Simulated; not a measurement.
How methods differ on Si2H3F3 (SMILES F[Si](F)(F)[SiH3])

Si2H3F3 has 8 atoms, charge 0, and is taken as a singlet. As SMILES, `F[Si](F)(F)[SiH3]`. The shape was relaxed beforehand at r2SCAN/def2-SVP.

Each level gives the adiabatic ionisation energy (to the doublet cation, shapes relaxed at r2SCAN/def2-SVP, no zero-point term) (eV). The values are calculated.

```tsv
level	kind	program	value (eV)	CPU time (all runs)
HF/def2-SVP	Hartree–Fock	unnamed code	10.09	2 s
PBE/def2-SVP	GGA	unnamed code	10.42	4.7 s
r2SCAN/def2-SVP	meta-GGA	unnamed code	10.54	13 s
B3LYP/def2-SVP	global hybrid	unnamed code	10.66	6.4 s
wB97M-V/def2-SVP	range-separated hybrid	unnamed code	10.77	30 s
MP2/def2-SVP	perturbation theory	unnamed code	10.47	2.3 s
```

The values span 10.09 to 10.77 eV. Times are those of the runs behind each value, whatever else they computed, on shared processors: orders of magnitude only.

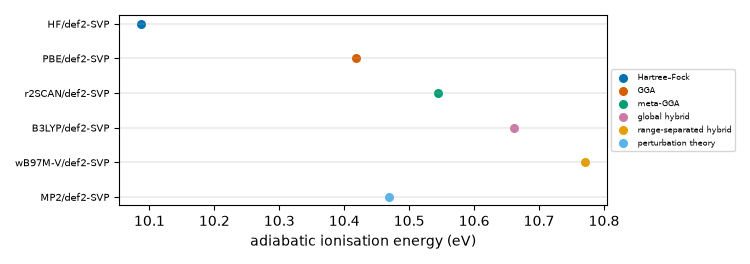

The values of the table, level by level.

Hardware for the timed runs behind this: one thread of Arm Neoverse V2. The hosts were shared with other jobs. The program was a development build.
